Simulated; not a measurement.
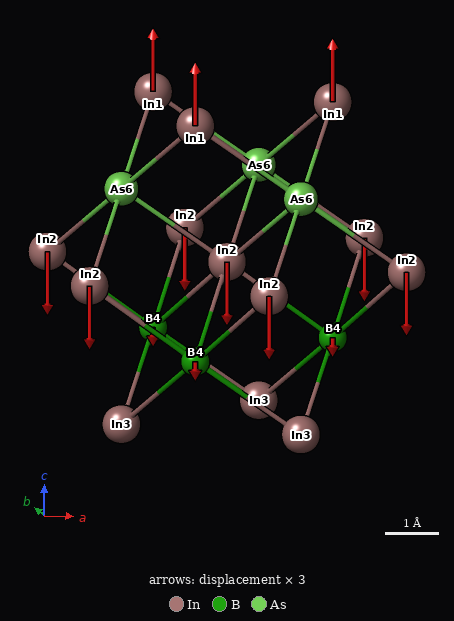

A relaxation of a crystal of In3B2As (a generated structure, set up in P-3m1) (coarse preliminary run). The starting structure is drawn; red arrows show the displacements (the part carried along by the change of the cell is left out), 3 times their true length.

The picture is a ball-and-stick view of the atoms within 4.2 Å of the atom that moves most (axes of the cell of the calculation), seen slightly off an axis.

Theory: DFT PBE, scalar-relativistic, plane waves, PAW. Set-up: plane-wave cutoff 420 eV; k-point mesh 6 × 6 × 2; occupations gaussian; smearing width 0.1 eV; no spin polarisation; cell and atoms relaxed; force threshold 0.04 eV/Å; at most 70 steps.

Question: What happened in the run?

Answer: The largest moves relative to the cell, 0.43 Å, are those of In1 and In2. In2 goes along −c. Largest moves by element: In 0.43 Å, B 0.14 Å. As stays in place. The volume changes by +6.0 %, with a = b 3.598 → 3.693 Å (+2.6 %), c 9.186 → 9.249 Å (+0.7 %). Among the contacts that change: In1–As6 2.572 → 2.891 Å, In2–B4 2.601 → 2.491 Å, In3–B4 2.570 → 2.542 Å. Bond angles that change, for instance: B4–In2–As6 179.1° → 168.6°, In1–As6–In1 88.8° → 79.4°, As6–In2–As6 88.8° → 79.4°. The space group stays P-3m1 (No. 164). Over 4 accepted moves (5 points after the start) the energy falls by 1.342 eV per cell of the calculation. Largest force component: 3.3 eV/Å at the start, 0.016 eV/Å at the end. Pressure: 9.97 GPa at the start and −0.04 GPa at the end. At 1 point the geometry stayed and the basis and grid were re-selected for the new cell (energy shift of 3.3 meV per cell of the calculation at most each time). Cost: 16 s on 1 thread of Intel(R) Xeon(R) Platinum 8488C (Sapphire Rapids), with other jobs on the host, peak memory 0.46 GiB.
